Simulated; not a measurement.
CH6BBrOSi (SMILES BOC([SiH3])Br)

Input

```
crystal:
  periodic: [false, false, false]
  atoms:
    - {symbol: B, position_ang: [-1.008275, 1.349870, 1.021340]}
    - {symbol: O, position_ang: [0.274986, 0.961592, 0.851332]}
    - {symbol: C, position_ang: [0.802912, 0.327445, -0.275424]}
    - {symbol: Si, position_ang: [0.319809, -1.508903, -0.386676]}
    - {symbol: Br, position_ang: [0.275192, 1.173420, -1.974528]}
    - {symbol: H, position_ang: [-1.265011, 1.801399, 2.096479]}
    - {symbol: H, position_ang: [-1.810740, 1.233941, 0.143106]}
    - {symbol: H, position_ang: [1.881402, 0.477311, -0.249300]}
    - {symbol: H, position_ang: [-1.156252, -1.577702, -0.504454]}
    - {symbol: H, position_ang: [0.987745, -2.112713, -1.563169]}
    - {symbol: H, position_ang: [0.763632, -2.182759, 0.861695]}
basis:
  gaussian: {orbitals: def2-TZVPP}
hamiltonian: {xc: pbe0, dispersion: d4}
output: {orbitals: {seedname: orbitals}}
```

Launched as:

```sh
dft run in.yaml --threads 4 --pin off --events-out ev --progress --plain --max-ram 10444MiB
```

Geometry: PBE0-D4/def2-TZVP.

These are results of RKS PBE0-D4/def2-TZVPP, not measurements.

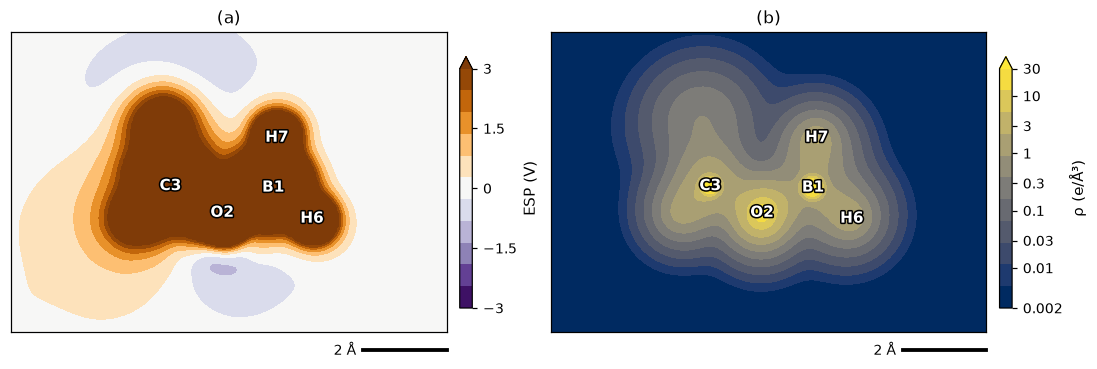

Figure 1. (a) electrostatic potential; (b) electron density on the plane of atoms H6, B1 and H7.

> Read the bonding off the picture.

Atoms in the plane: B, O, C and H. B–O (1.35 Å): the density is about 2.1 e/Å³ at the midpoint. C–O (1.40 Å): ρ is about 2.1 e/Å³ halfway, with its minimum of 1.8 e/Å³ about 0.5 Å from C. B–H (1.19 Å): ρ is about 1.3 e/Å³ halfway. In this plane, outside the dense part of the molecule, the potential is most negative (−0.9 V) near O2.

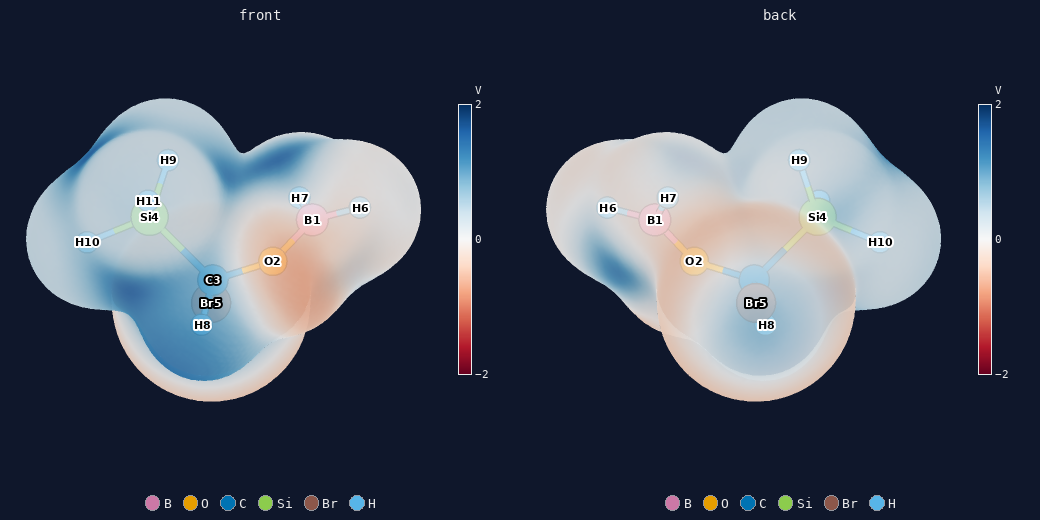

Figure 2. The electrostatic potential painted on the density surface at 0.002 e/bohr³, seen from the front and from behind; the colour scale runs from red (negative) to blue (positive).

> Describe the electrostatic potential map.

The most negative region (about −0.7 V) lies over O2, the most positive (about +1.5 V) over B1 and Si4. Br5 shows a σ-hole: about +0.6 V at the tip opposite its bond, against about −0.3 V on its flanks.

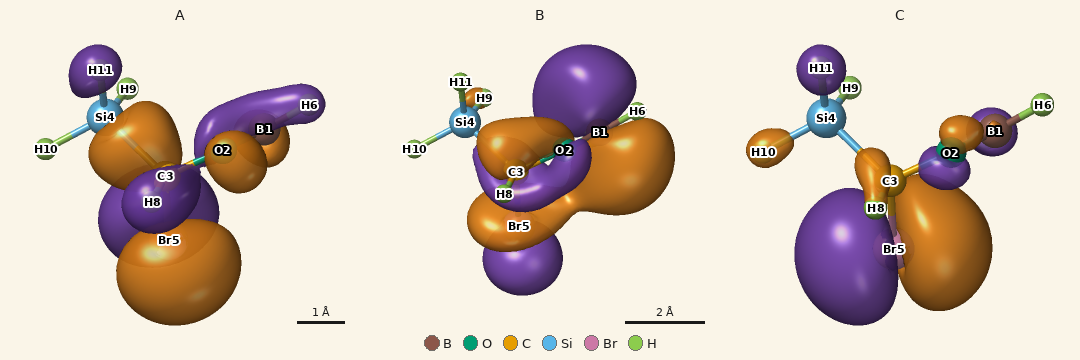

Figure 3. Three frontier orbitals at ±0.08 Å⁻³ᐟ² (orange and purple are the two phases), in no order.

> Order the three orbitals by energy and name them.

C is the HOMO−1 (−8.44 eV). Its weight (Hirshfeld) is mainly on Br5 (about 85 %); largely a lone pair of Br5. A is the HOMO (−7.88 eV). Its weight (Hirshfeld) is mainly on Br5 (about 60 %), C3 (about 10 %), Si4 (about 10 %) and O2 (about 5 %). B is the LUMO (−1.08 eV). It lies mainly on B1 (about 40 %), Br5 (about 20 %), C3 (about 10 %) and O2 (about 10 %).

> What is the HOMO–LUMO gap?

6.80 eV between the orbital energies.

The PBE0-D4/def2-TZVPP single point behind this (11 atoms in its input) took 3.6 s (wall time) on 4 threads of Arm Neoverse V2. The host was shared, and the program was a development build.
